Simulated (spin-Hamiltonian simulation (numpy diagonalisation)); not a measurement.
# Zero-field µSR signal of a muon near ¹⁹F

Without an applied field, a muon's spin precesses in the fields of nearby nuclear moments. The curve is computed for a muon at rest with two ¹⁹F nuclei on opposite sides, both 1.25 Å away, averaged over a powder.

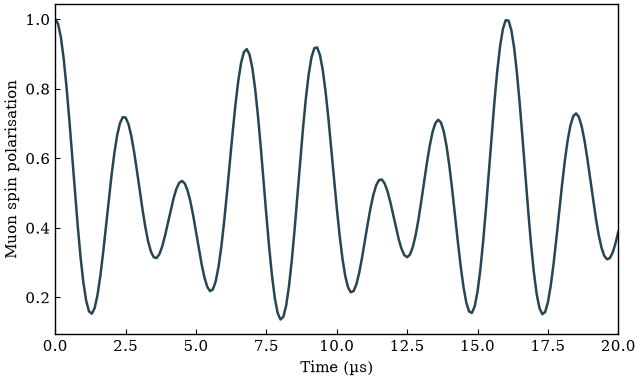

The polarisation first falls to 0.15 at 1.3 µs. The beat pattern contains several frequencies, the strongest near 0.44 and 0.31 MHz. They scale with the dipolar frequency (μ₀/4π) h γ_μ γ_n / r³, 0.183 MHz for the ¹⁹F nuclei, and so with 1/r³: with all distances 1 % longer the oscillation would be about 3 % slower. For this arrangement of nuclei a share of 0.49 doesn't oscillate.
